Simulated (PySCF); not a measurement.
## Atomic calculation, with input and output: Xe⁵¹⁺

Xe⁵¹⁺, configuration 1s2 2s1, multiplicity 2. Computed at this level: unrestricted LDA, even-tempered 17s8p5d5f4g, non-relativistic, point nucleus (PySCF).

**Input**
```python
from pyscf import gto, scf, dft, mp, cc
mol = gto.M(atom="Xe 0 0 0", charge=51, spin=1, symmetry="D2h",
            basis=gto.etbs([(0, 17, 27, 2.2), (1, 8, 40, 2.4), (2, 5, 120, 2.4), (3, 5, 180, 2.4), (4, 4, 270, 2.4)]))
mf = dft.UKS(mol, xc="LDA,VWN")
mf.irrep_nelec = {'Ag': (2, 1)}
mf.kernel()
```

The script is an equivalent of what the driver set up; the driver started from orbitals of its own, so the log can be shorter than this script's would be, and it computed the properties (radii, ⟨L²⟩, response) afterwards. It held the occupations shell by shell, which the script's counts by irreducible representation don't always enforce.

**Log (extracts)**
```
damping factor = 0
level_shift factor = 0
DIIS = <class 'pyscf.scf.diis.CDIIS'>
diis_start_cycle = 1
diis_space = 10
diis_damp = 0
SCF conv_tol = 1e-09
SCF conv_tol_grad = None
number electrons alpha = 2  beta = 1
XC functionals = LDA,VWN
    P. A. M. Dirac.,  Math. Proc. Cambridge Philos. Soc. 26, 376 (1930)
    F. Bloch.,  Z. Phys. 57, 545 (1929)
    S. H. Vosko, L. Wilk, and M. Nusair.,  Can. J. Phys. 58, 1200 (1980)
cycle= 1 E= -3220.91125575081  delta_E= -0.00398  |g|= 0.0246  |ddm|= 0.0029
cycle= 2 E= -3220.91125603421  delta_E= -2.83e-07  |g|= 0.000255  |ddm|= 3.12e-05
cycle= 3 E= -3220.91125603425  delta_E= -3.09e-11  |g|= 5.87e-08  |ddm|= 3.01e-07
converged SCF energy = -3220.91125603425  <S^2> = 0.75000003  2S+1 = 2
```

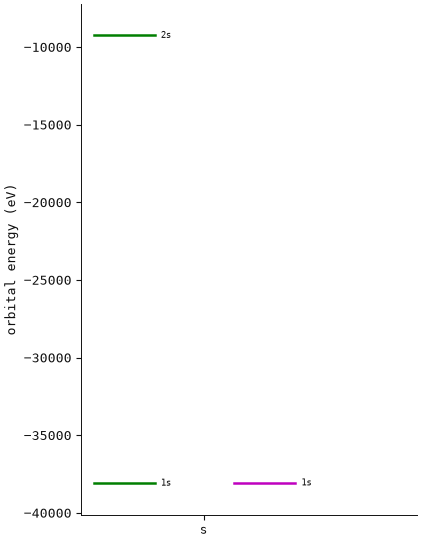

**Figure 1.** Orbital energies of the mean field, from the top down to −38.09 keV, by angular momentum, α spin at the left of each column and β at the right; ×n counts the orbitals under one label. The highest filled orbital is 2s α at −9253 eV, the lowest empty one s β at −9176 eV.

**Key numbers**

| quantity | value |
| --- | --- |
| outcome | converged |
| total energy | −3220.9113 hartree |
| kinetic energy | 3220.6196 hartree |
| ⟨S²⟩ | 0.750 |
| SCF iterations | 3 |
| hardware | 1 CPU thread, shared host |

**Remarks**

Relativity is left out, which matters for an atom this heavy.
